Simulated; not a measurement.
# NbSeF3 (NbSeF3): an energy map over bond length Nb1–F3 and bond length Nb1–F5

How does the energy of NbSeF3 (F₃NbSe) change over two coordinates at once? A grid of runs gives the map.

Program: an electronic-structure code. Level of theory: RHF/def2-TZVP. These are calculated values, not measurements.

**1. The system as given**

5 atoms, charge 0, spin multiplicity 1.

Atoms are counted from 1 here; the program's logs count them from 0.

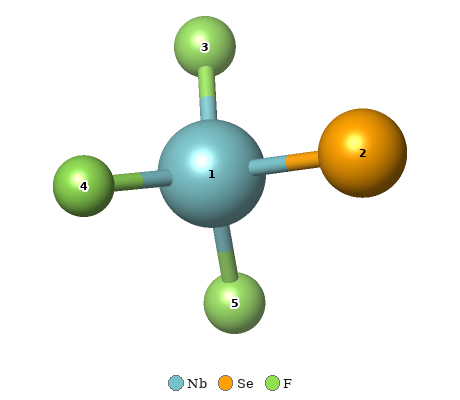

The starting geometry (niobium teal, selenium orange, fluorine green); atoms are numbered from 1 in the order of the file.

Geometry (Å):

```
atom    x (Å)    y (Å)    z (Å)
 Nb1  -0.0004   0.0008  -0.1168
 Se2   0.0100  -0.0164   2.1720
  F3   1.7716   0.0096  -0.6933
  F4  -0.8942   1.5397  -0.6692
  F5  -0.8870  -1.5337  -0.6927
```

This geometry comes from a loose relaxation at PBE in a small basis, which is not shown.

**2. Relaxing the molecule**

File input.yaml:

```yaml
crystal:
  periodic: [false, false, false]
  atoms:
    - { symbol: Nb, position_ang: [-0.000403, 0.000778, -0.116806] }
    - { symbol: Se, position_ang: [0.009981, -0.016354, 2.171986] }
    - { symbol: F, position_ang: [1.771595, 0.009575, -0.693293] }
    - { symbol: F, position_ang: [-0.894178, 1.539728, -0.669212] }
    - { symbol: F, position_ang: [-0.886995, -1.533717, -0.692675] }
basis:
  gaussian: { orbitals: def2-TZVP }
hamiltonian:
  xc: hf
output:
  forces: true
relax:
  f_tol: 0.003
  max_steps: 120
```

Started as:

```sh
$ dft run input.yaml --threads 1 --pin off --max-ram 2560MiB --backend cpu --events-out ev --progress --plain --runs-dir out
```

Output:

```text
Warning: RAYON_NUM_THREADS=1 ignored (pool sized by the plan → 1); use --threads N
The last accepted step is kept in <dir> (removed where the run ends without a failure and the disk answers)
Engine: dft, aarch64-unknown-linux-gnu
Functional definition: HF
  exchange = exact_x
  correlation = 0
1529 factors; their error is unknown
mean field evaluation 1: about -74954.0698 eV, gradient 6.4e1 eV
mean field evaluation 2: about -74943.7664 eV, gradient 1.0e2 eV
mean field evaluation 4: about -74962.4198 eV, gradient 3.7e0 eV
mean field evaluation 8: about -74962.4622 eV, gradient 1.8e-1 eV
mean field evaluation 16: about -74964.4458 eV, gradient 4.2e-4 eV
mean field -74964.44578523 eV, -2754.8925698808 hartree, gradient 2.0e-5 eV, S^2 0.000000; 0 other end points of the search recorded, 0 dependent functions left out
the calculation of the forces begins
reference -74964.44578523 eV, -2754.8925698808 hartree; 37, 37 occupied and 144, 144 virtual orbitals, 1529 factors
relax step   1: F+E_penalty+E_count = -74964.44578523 eV  Δ(F+E_penalty+E_count) = +0.000e0 eV  max|allowed force component| = 1.241e0 eV/Å  Δτ_max = 0.0000 Å  (43 SCF iters, accepted)
these checks for a lower state are left out or cut short: starts, cluster_reference, orbital_swaps, neighbouring_geometries, increment
1529 factors; their error is unknown
mean field -74964.46798822 eV, -2754.8933858258 hartree, gradient 8.9e-6 eV, S^2 0.000000; 0 other end points of the search recorded, 0 dependent functions left out
the calculation of the forces begins
reference -74964.46798822 eV, -2754.8933858258 hartree; 37, 37 occupied and 144, 144 virtual orbitals, 1529 factors
relax step   2: F+E_penalty+E_count = -74964.46798822 eV  Δ(F+E_penalty+E_count) = -2.220e-2 eV  max|allowed force component| = 2.438e0 eV/Å  Δτ_max = 0.0844 Å  (47 SCF iters, accepted)
these checks for a lower state are left out or cut short: starts, cluster_reference, orbital_swaps, neighbouring_geometries, increment
1529 factors; their error is unknown
mean field evaluation 32: about -74964.5293 eV, gradient 1.5e-5 eV
mean field -74964.52925015 eV, -2754.8956371601 hartree, gradient 1.5e-5 eV, S^2 0.000000; 0 other end points of the search recorded, 0 dependent functions left out
the calculation of the forces begins
reference -74964.52925015 eV, -2754.8956371601 hartree; 37, 37 occupied and 144, 144 virtual orbitals, 1529 factors
relax step   3: F+E_penalty+E_count = -74964.52925015 eV  Δ(F+E_penalty+E_count) = -6.126e-2 eV  max|allowed force component| = 3.583e-1 eV/Å  Δτ_max = 0.0391 Å  (41 SCF iters, accepted)
these checks for a lower state are left out or cut short: starts, cluster_reference, orbital_swaps, neighbouring_geometries, increment
1529 factors; their error is unknown
mean field -74964.53142312 eV, -2754.8957170154 hartree, gradient 9.5e-6 eV, S^2 0.000000; 0 other end points of the search recorded, 0 dependent functions left out
the calculation of the forces begins
reference -74964.53142312 eV, -2754.8957170154 hartree; 37, 37 occupied and 144, 144 virtual orbitals, 1529 factors
relax step   4: F+E_penalty+E_count = -74964.53142312 eV  Δ(F+E_penalty+E_count) = -2.173e-3 eV  max|allowed force component| = 5.091e-2 eV/Å  Δτ_max = 0.0061 Å  (43 SCF iters, accepted)
these checks for a lower state are left out or cut short: starts, cluster_reference, orbital_swaps, neighbouring_geometries, increment
1529 factors; their error is unknown
mean field -74964.53147310 eV, -2754.8957188519 hartree, gradient 9.8e-6 eV, S^2 0.000000; 0 other end points of the search recorded, 0 dependent functions left out
the calculation of the forces begins
reference -74964.53147310 eV, -2754.8957188519 hartree; 37, 37 occupied and 144, 144 virtual orbitals, 1529 factors
relax step   5: F+E_penalty+E_count = -74964.53147310 eV  Δ(F+E_penalty+E_count) = -4.997e-5 eV  max|allowed force component| = 9.710e-4 eV/Å  Δτ_max = 0.0009 Å  (43 SCF iters, accepted)
1529 factors; their error is unknown
mean field evaluation 64: about -74964.5315 eV, gradient 4.4e-2 eV
mean field -74964.53147310 eV, -2754.8957188519 hartree, gradient 9.8e-6 eV, S^2 0.000000; 1 other end points of the search recorded, 0 dependent functions left out
the calculation of the forces begins
reference -74964.53147310 eV, -2754.8957188519 hartree; 37, 37 occupied and 144, 144 virtual orbitals, 1529 factors
Total energy: -74964.53147310 eV, -2754.8957188519 hartree
Atom 0 at    -0.000335     0.000551    -0.072450 Å, force    -0.000002    -0.000001    -0.000390 eV/Å
Atom 1 at     0.010104    -0.016528     2.181488 Å, force    -0.000010     0.000011    -0.000971 eV/Å
Atom 2 at     1.720215     0.009501    -0.710960 Å, force    -0.000457    -0.000008     0.000450 eV/Å
Atom 3 at    -0.868550     1.495783    -0.687715 Å, force     0.000232    -0.000392     0.000455 eV/Å
Atom 4 at    -0.861433    -1.489296    -0.710363 Å, force     0.000236     0.000391     0.000456 eV/Å
Dipole moment:    -0.000837     0.001371    -0.180986 e Å
```

Run time: 89 s. Hardware: 1 thread of Arm Neoverse N1, shared host; peak memory 0.47 GiB.

Relaxation path:

```
step  energy from step 1 (eV)  largest force component (eV/Å)
   1                   0.0000                          1.2407
   2                  -0.0222                          2.4382
   3                  -0.0835                          0.3583
   4                  -0.0856                          0.0509
   5                  -0.0857                          0.0010
```

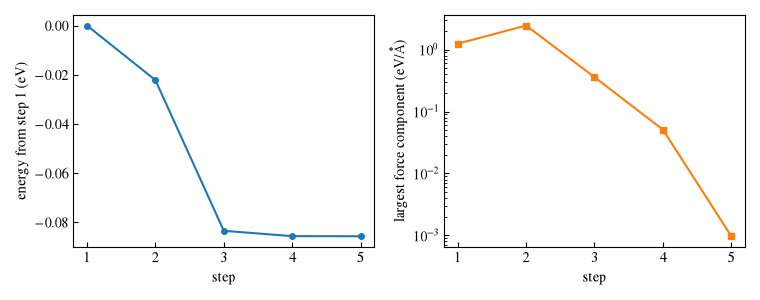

Energy and force, step by step.

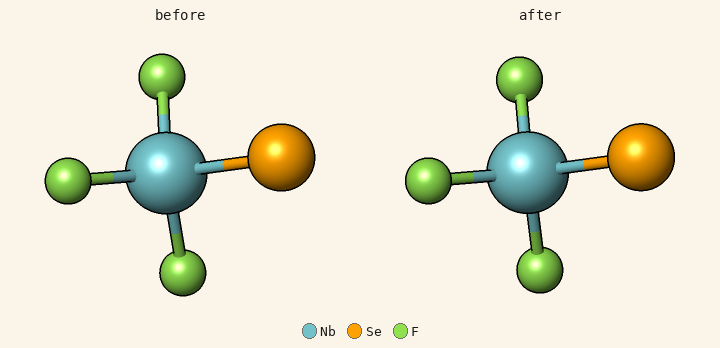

The geometry before (left) and after (right).

Close pairs (by a distance rule), those that changed most:

```
   bond  before (Å)  after (Å)  change (Å)
Nb1–Se2       2.289      2.254      -0.035
 Nb1–F3       1.863      1.835      -0.028
 Nb1–F4       1.863      1.835      -0.028
 Nb1–F5       1.863      1.835      -0.028
```

**3. The grid**

- bond length Nb1–F3: 13 values from 1.542 to 2.386 Å
- bond length Nb1–F5: 13 values from 1.578 to 2.569 Å

Nothing else is relaxed (all other coordinates rigid). Energies count from the relaxed molecule at the same level.

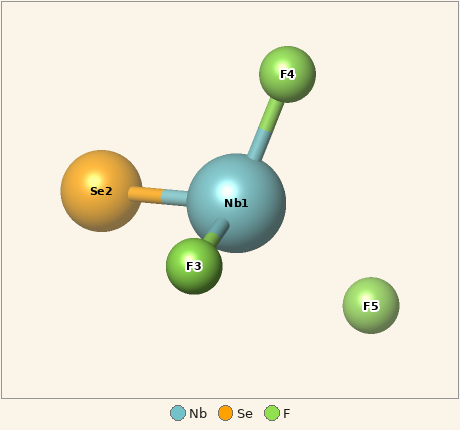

The geometry at bond length Nb1–F3 = 1.893 Å, bond length Nb1–F5 = 2.404 Å.

Below, 3 of the grid's runs; all are launched alike.

**4. The run at bond length Nb1–F3 = 1.893 Å, bond length Nb1–F5 = 2.404 Å**

File input.yaml:

```yaml
crystal:
  periodic: [false, false, false]
  atoms:
    - { symbol: Nb, position_ang: [-0.000335, 0.000551, -0.07245] }
    - { symbol: Se, position_ang: [0.010104, -0.016528, 2.181488] }
    - { symbol: F, position_ang: [1.774375, 0.009783, -0.73106] }
    - { symbol: F, position_ang: [-0.86855, 1.495783, -0.687715] }
    - { symbol: F, position_ang: [-1.128302, -1.951026, -0.908064] }
basis:
  gaussian: { orbitals: def2-TZVP }
hamiltonian:
  xc: hf
output:
  forces: true
```

Started as:

```sh
$ dft run input.yaml --threads 1 --pin off --max-ram 2560MiB --backend cpu --events-out ev --progress --plain --runs-dir out
```

Output:

```text
Warning: RAYON_NUM_THREADS=1 ignored (pool sized by the plan → 1); use --threads N
[... 4 set-up lines as earlier in the session ...]
1529 factors; their error is unknown
mean field evaluation 1: about -74949.6813 eV, gradient 6.9e1 eV
mean field evaluation 2: about -74930.3603 eV, gradient 1.3e2 eV
mean field evaluation 4: about -74960.1761 eV, gradient 5.5e0 eV
mean field evaluation 8: about -74960.2601 eV, gradient 2.5e-1 eV
mean field evaluation 16: about -74962.2498 eV, gradient 6.3e-2 eV
mean field -74962.24984967 eV, -2754.8118707374 hartree, gradient 2.2e-5 eV, S^2 0.000000; 0 other end points of the search recorded, 0 dependent functions left out
the calculation of the forces begins
reference -74962.24984967 eV, -2754.8118707374 hartree; 37, 37 occupied and 144, 144 virtual orbitals, 1529 factors
Total energy: -74962.24984967 eV, -2754.8118707374 hartree
Atom 0 at    -0.000335     0.000551    -0.072450 Å, force    -0.691831    -3.610106    -1.917447 eV/Å
Atom 1 at     0.010104    -0.016528     2.181488 Å, force     0.023230     0.102351    -1.011872 eV/Å
Atom 2 at     1.774375     0.009783    -0.731060 Å, force    -1.953967     0.018304     0.840386 eV/Å
Atom 3 at    -0.868550     1.495783    -0.687715 Å, force     0.318876    -0.519874     0.359731 eV/Å
Atom 4 at    -1.128302    -1.951026    -0.908064 Å, force     2.303691     4.009326     1.729202 eV/Å
Dipole moment:     0.263556     0.581931     0.408026 e Å
```

It took 15 s on 1 thread of Arm Neoverse N1, shared host; peak memory 0.45 GiB.

Energy on the map's scale: 2.28 eV.

**5. Grid point bond length Nb1–F3 = 2.034 Å, bond length Nb1–F5 = 1.991 Å**

File input.yaml:

```yaml
crystal:
  periodic: [false, false, false]
  atoms:
    - { symbol: Nb, position_ang: [-0.000335, 0.000551, -0.07245] }
    - { symbol: Se, position_ang: [0.010104, -0.016528, 2.181488] }
    - { symbol: F, position_ang: [1.906564, 0.01047, -0.780116] }
    - { symbol: F, position_ang: [-0.86855, 1.495783, -0.687715] }
    - { symbol: F, position_ang: [-0.934521, -1.615751, -0.764508] }
basis:
  gaussian: { orbitals: def2-TZVP }
hamiltonian:
  xc: hf
output:
  forces: true
```

Started as:

```sh
$ dft run input.yaml --threads 1 --pin off --max-ram 2560MiB --backend cpu --events-out ev --progress --plain --runs-dir out
```

Output:

```text
Warning: RAYON_NUM_THREADS=1 ignored (pool sized by the plan → 1); use --threads N
[... 4 set-up lines as earlier in the session ...]
1529 factors; their error is unknown
mean field evaluation 1: about -74952.3021 eV, gradient 6.7e1 eV
mean field evaluation 2: about -74938.9090 eV, gradient 1.1e2 eV
mean field evaluation 4: about -74961.7025 eV, gradient 4.4e0 eV
mean field evaluation 8: about -74961.7579 eV, gradient 1.8e-1 eV
mean field evaluation 16: about -74963.7426 eV, gradient 6.5e-2 eV
mean field -74963.74265672 eV, -2754.8667303845 hartree, gradient 2.1e-5 eV, S^2 0.000000; 0 other end points of the search recorded, 0 dependent functions left out
the calculation of the forces begins
reference -74963.74265672 eV, -2754.8667303845 hartree; 37, 37 occupied and 144, 144 virtual orbitals, 1529 factors
Total energy: -74963.74265672 eV, -2754.8667303845 hartree
Atom 0 at    -0.000335     0.000551    -0.072450 Å, force     1.940976    -2.570796    -2.233561 eV/Å
Atom 1 at     0.010104    -0.016528     2.181488 Å, force    -0.043353     0.056375    -0.749537 eV/Å
Atom 2 at     1.906564     0.010470    -0.780116 Å, force    -3.756141     0.007235     1.431838 eV/Å
Atom 3 at    -0.868550     1.495783    -0.687715 Å, force     0.220822    -0.387368     0.269122 eV/Å
Atom 4 at    -0.934521    -1.615751    -0.764508 Å, force     1.637696     2.894554     1.282138 eV/Å
Dipole moment:    -0.150297     0.168603     0.191235 e Å
```

Wall time 16 s (1 thread of Arm Neoverse N1, shared host); peak memory 0.46 GiB.

Energy on the map's scale: 0.79 eV.

**6. Point bond length Nb1–F3 = 1.823 Å, bond length Nb1–F5 = 1.826 Å**

File input.yaml:

```yaml
crystal:
  periodic: [false, false, false]
  atoms:
    - { symbol: Nb, position_ang: [-0.000335, 0.000551, -0.07245] }
    - { symbol: Se, position_ang: [0.010104, -0.016528, 2.181488] }
    - { symbol: F, position_ang: [1.708749, 0.009441, -0.706706] }
    - { symbol: F, position_ang: [-0.86855, 1.495783, -0.687715] }
    - { symbol: F, position_ang: [-0.857102, -1.481804, -0.707155] }
basis:
  gaussian: { orbitals: def2-TZVP }
hamiltonian:
  xc: hf
output:
  forces: true
```

Started as:

```sh
$ dft run input.yaml --threads 1 --pin off --max-ram 2560MiB --backend cpu --events-out ev --progress --plain --runs-dir out
```

Output:

```text
Warning: RAYON_NUM_THREADS=1 ignored (pool sized by the plan → 1); use --threads N
[... 4 set-up lines as earlier in the session ...]
1529 factors; their error is unknown
mean field evaluation 1: about -74954.9618 eV, gradient 6.2e1 eV
mean field evaluation 2: about -74949.0118 eV, gradient 8.6e1 eV
mean field evaluation 4: about -74962.5141 eV, gradient 3.1e0 eV
mean field evaluation 8: about -74962.5450 eV, gradient 1.5e-1 eV
mean field evaluation 16: about -74964.5275 eV, gradient 3.9e-4 eV
mean field -74964.52750559 eV, -2754.8955730486 hartree, gradient 1.8e-5 eV, S^2 0.000000; 0 other end points of the search recorded, 0 dependent functions left out
the calculation of the forces begins
reference -74964.52750559 eV, -2754.8955730486 hartree; 37, 37 occupied and 144, 144 virtual orbitals, 1529 factors
Total energy: -74964.52750559 eV, -2754.8955730486 hartree
Atom 0 at    -0.000335     0.000551    -0.072450 Å, force    -0.231117     0.237875     0.226693 eV/Å
Atom 1 at     0.010104    -0.016528     2.181488 Å, force     0.004033    -0.004318     0.052135 eV/Å
Atom 2 at     1.708749     0.009441    -0.706706 Å, force     0.388388    -0.000249    -0.146071 eV/Å
Atom 3 at    -0.868550     1.495783    -0.687715 Å, force    -0.014568     0.026614    -0.018665 eV/Å
Atom 4 at    -0.857102    -1.481804    -0.707155 Å, force    -0.146736    -0.259923    -0.114091 eV/Å
Dipole moment:     0.008936    -0.008761    -0.205043 e Å
```

Run time: 15 s. Hardware: 1 thread of Arm Neoverse N1, shared host; peak memory 0.47 GiB.

Energy on the map's scale: 0.0040 eV.

**7. All points together**

169 points were computed. Energies in eV, from the relaxed molecule at the same level:

```csv
"bond length Nb1–F5 (Å) ↓, bond length Nb1–F3 (Å) →",1.542,1.612,1.682,1.753,1.823,1.893,1.964,2.034,2.104,2.175,2.245,2.315,2.386
2.569,5.04,3.98,3.35,3.05,2.98,3.07,3.28,3.56,3.88,4.24,4.61,4.98,5.36
2.487,4.67,3.60,2.98,2.67,2.60,2.69,2.89,3.17,3.49,3.85,4.21,4.58,4.96
2.404,4.29,3.22,2.58,2.27,2.20,2.28,2.48,2.76,3.08,3.43,3.80,4.16,4.54
2.322,3.90,2.83,2.19,1.87,1.79,1.87,2.07,2.34,2.66,3.01,3.37,3.74,4.11
2.239,3.52,2.43,1.79,1.47,1.38,1.46,1.65,1.92,2.23,2.58,2.94,3.30,3.67
2.156,3.14,2.05,1.40,1.07,0.98,1.05,1.24,1.50,1.82,2.16,2.52,2.88,3.24
2.074,2.81,1.70,1.05,0.71,0.61,0.68,0.86,1.12,1.43,1.77,2.12,2.48,2.84
1.991,2.52,1.41,0.75,0.40,0.30,0.36,0.54,0.79,1.09,1.43,1.78,2.13,2.49
1.909,2.34,1.22,0.54,0.19,0.08,0.13,0.30,0.55,0.85,1.18,1.52,1.87,2.23
1.826,2.32,1.18,0.49,0.13,0.00,0.05,0.21,0.45,0.74,1.07,1.41,1.76,2.11
1.743,2.53,1.38,0.67,0.30,0.16,0.20,0.35,0.58,0.87,1.19,1.52,1.87,2.21
1.661,3.10,1.92,1.20,0.81,0.66,0.68,0.83,1.05,1.33,1.64,1.97,2.31,2.65
1.578,4.19,2.99,2.25,1.83,1.67,1.68,1.81,2.03,2.29,2.60,2.92,3.25,3.59
```

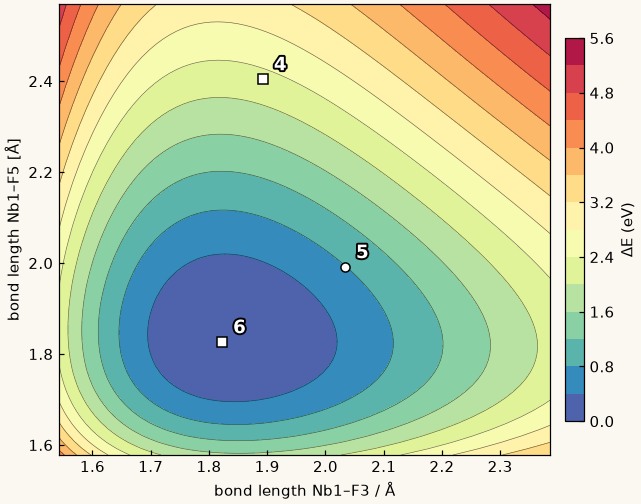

The map; numbers mark the steps of this session that print a point's run. In the figure: filled contours. Between grid points the surface is interpolated.

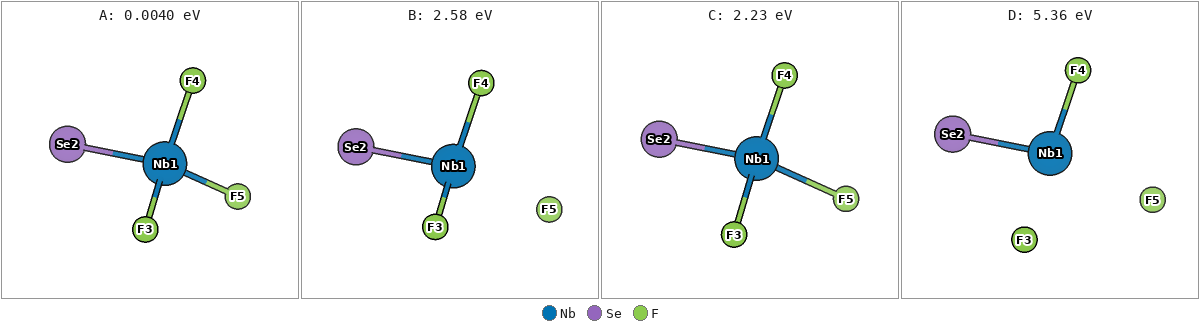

Structures on the grid, at one scale: A at bond length Nb1–F3 = 1.823 Å, bond length Nb1–F5 = 1.826 Å; B at bond length Nb1–F3 = 1.682 Å, bond length Nb1–F5 = 2.404 Å; C at bond length Nb1–F3 = 2.104 Å, bond length Nb1–F5 = 2.239 Å; D at bond length Nb1–F3 = 2.386 Å, bond length Nb1–F5 = 2.569 Å.

On the same grid, largest force on an atom (eV/Å):

| bond length Nb1–F5 (Å) ↓, bond length Nb1–F3 (Å) → | 1.542 | 1.612 | 1.682 | 1.753 | 1.823 | 1.893 | 1.964 | 2.034 | 2.104 | 2.175 | 2.245 | 2.315 | 2.386 |
| --- | --- | --- | --- | --- | --- | --- | --- | --- | --- | --- | --- | --- | --- |
| 2.569 | 21.5 | 14.3 | 9.3 | 6.0 | 4.6 | 4.6 | 4.6 | 4.7 | 4.9 | 5.2 | 5.3 | 5.3 | 5.2 |
| 2.487 | 21.6 | 14.5 | 9.5 | 6.2 | 4.8 | 4.8 | 4.8 | 4.9 | 4.9 | 5.2 | 5.3 | 5.3 | 5.2 |
| 2.404 | 21.7 | 14.6 | 9.6 | 6.3 | 4.9 | 4.9 | 5.0 | 5.0 | 5.0 | 5.1 | 5.3 | 5.3 | 5.2 |
| 2.322 | 21.8 | 14.7 | 9.7 | 6.4 | 5.0 | 5.0 | 5.1 | 5.1 | 5.1 | 5.2 | 5.2 | 5.2 | 5.3 |
| 2.239 | 21.8 | 14.7 | 9.7 | 6.4 | 4.9 | 5.0 | 5.0 | 5.1 | 5.1 | 5.1 | 5.2 | 5.2 | 5.2 |
| 2.156 | 21.8 | 14.6 | 9.6 | 6.3 | 4.7 | 4.8 | 4.8 | 4.9 | 4.9 | 5.0 | 5.1 | 5.2 | 5.1 |
| 2.074 | 21.6 | 14.4 | 9.3 | 5.9 | 4.2 | 4.3 | 4.3 | 4.4 | 4.6 | 5.0 | 5.1 | 5.1 | 5.1 |
| 1.991 | 21.2 | 14.0 | 8.8 | 5.2 | 3.4 | 3.4 | 3.5 | 4.0 | 4.6 | 4.9 | 5.0 | 5.1 | 5.0 |
| 1.909 | 20.7 | 13.3 | 8.0 | 4.2 | 2.1 | 2.0 | 3.0 | 3.9 | 4.5 | 4.8 | 5.0 | 5.0 | 5.0 |
| 1.826 | 20.2 | 12.7 | 7.3 | 3.2 | 0.4 | 1.7 | 3.0 | 3.9 | 4.4 | 4.8 | 4.9 | 5.0 | 4.9 |
| 1.743 | 20.4 | 13.0 | 7.5 | 4.0 | 3.7 | 4.4 | 5.3 | 6.0 | 6.5 | 6.7 | 6.8 | 6.8 | 6.7 |
| 1.661 | 20.7 | 13.2 | 9.3 | 8.9 | 8.7 | 9.2 | 9.9 | 10.4 | 10.8 | 11.0 | 11.0 | 11.0 | 10.9 |
| 1.578 | 21.5 | 17.0 | 16.5 | 16.3 | 16.1 | 16.5 | 17.0 | 17.4 | 17.7 | 17.8 | 17.9 | 17.9 | 17.8 |

**8. What came out**

| quantity | value |
| --- | --- |
| lowest point | bond length Nb1–F3 = 1.823 Å, bond length Nb1–F5 = 1.826 Å, 0.0040 eV |
| highest computed point | bond length Nb1–F3 = 2.386 Å, bond length Nb1–F5 = 2.569 Å, 5.35 eV above the lowest |
| largest force on an atom (eV/Å) | 0.4 at bond length Nb1–F3 = 1.823 Å, bond length Nb1–F5 = 1.826 Å to 21.8 at bond length Nb1–F3 = 1.542 Å, bond length Nb1–F5 = 2.239 Å; 0.4 at the lowest point |
| time for the whole task | 45 min on 1 thread, shared host |

**Reading.** The lowest computed point is at bond length Nb1–F3 = 1.823 Å, bond length Nb1–F5 = 1.826 Å, 0.0040 eV from the relaxed molecule at the same level. No other kind of well shows on this grid. The highest computed point, bond length Nb1–F3 = 2.386 Å, bond length Nb1–F5 = 2.569 Å, lies 5.35 eV above the lowest. Round the minimum the two coordinates are nearly uncoupled.
